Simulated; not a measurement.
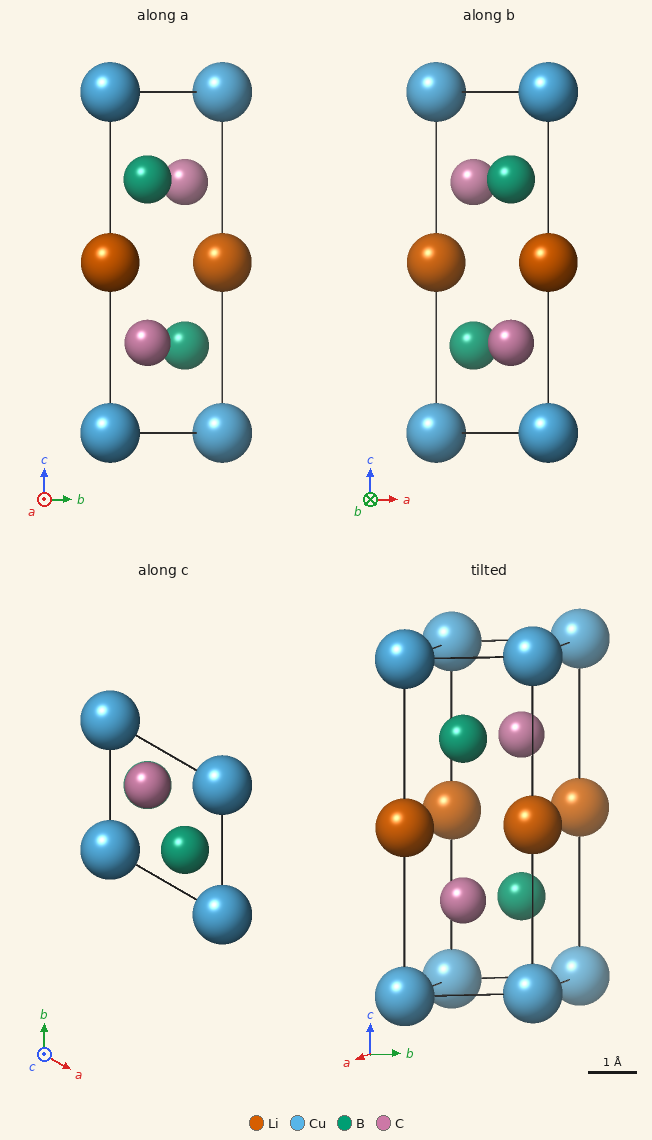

The figure gives a spheres-only picture of the atoms, viewed along the a axis, along the b axis, along the c axis and slightly off an axis. One conventional unit cell is outlined, and atoms on its boundary appear in each equivalent place.

Lattice parameters: a = 2.753 Å, b = 2.753 Å, c = 7.245 Å, α = 90.00°, β = 90.00°, γ = 120.00°. Put a along x and b in the xy plane.

### Put the structure into a POSCAR file, with free fractional coordinates to two decimals.

```
Li Cu B C
1.0
     2.753    0.000    0.000
    -1.377    2.384    0.000
     0.000    0.000    7.245
Li Cu B C
1 1 2 2
Direct
  0.00 0.00 0.50
  0.00 0.00 0.00
  0.3333 0.6667 0.26
  0.6667 0.3333 0.74
  0.3333 0.6667 0.74
  0.6667 0.3333 0.26
```

It goes back to a structure type filled with these elements by a generator (whether the compound takes this form wasn't checked). The final geometry of a relaxation with the program, DFT PBE, scalar-relativistic, plane waves, PAW is shown.

The PBE cell relaxation behind this (6 atoms in its input) took 26 s (wall time) on one thread (processor not recorded). The program was a development build.
